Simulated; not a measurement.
# Relaxation around a Na interstitial in C

A Na interstitial in C, a crystal with space group Fd3̄m: charge state +1, in a supercell of 129 atoms. The atoms were relaxed with PBEsol.

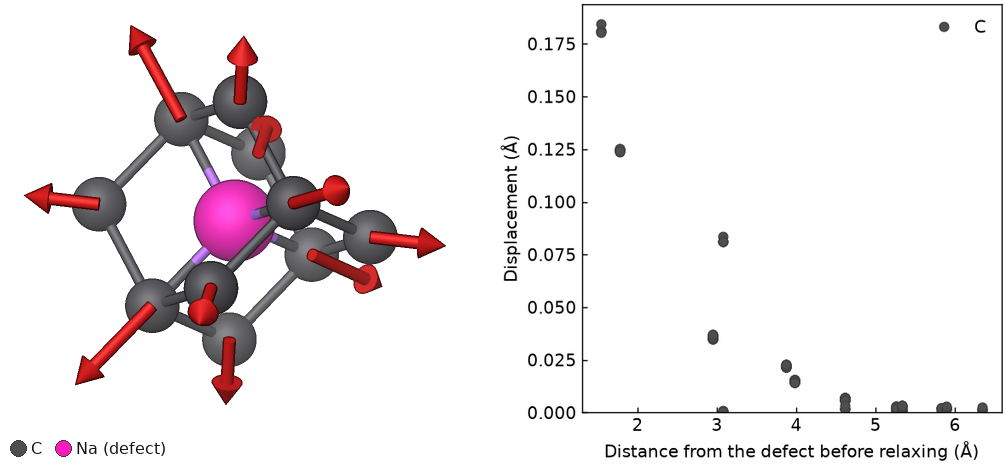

Left: the surroundings of the defect before relaxing, with arrows 8 times as long as the displacements. Right: how far each other atom moves.

The nearest neighbours of the Na atom are four C. Their distance from it grows from 1.54 to 1.72 Å on average. The largest displacement of another atom is 0.18 Å; beyond 5.0 Å, half the shortest distance between a defect and its periodic image, no atom moves by more than 0.01 Å.

Measured cost: 1.7 min on 4 threads of Arm Neoverse V1, shared host (relaxation of atoms, PBEsol, NaC128, 129 atoms, charge +1, k-mesh 1×1×1, cutoff 420 eV).
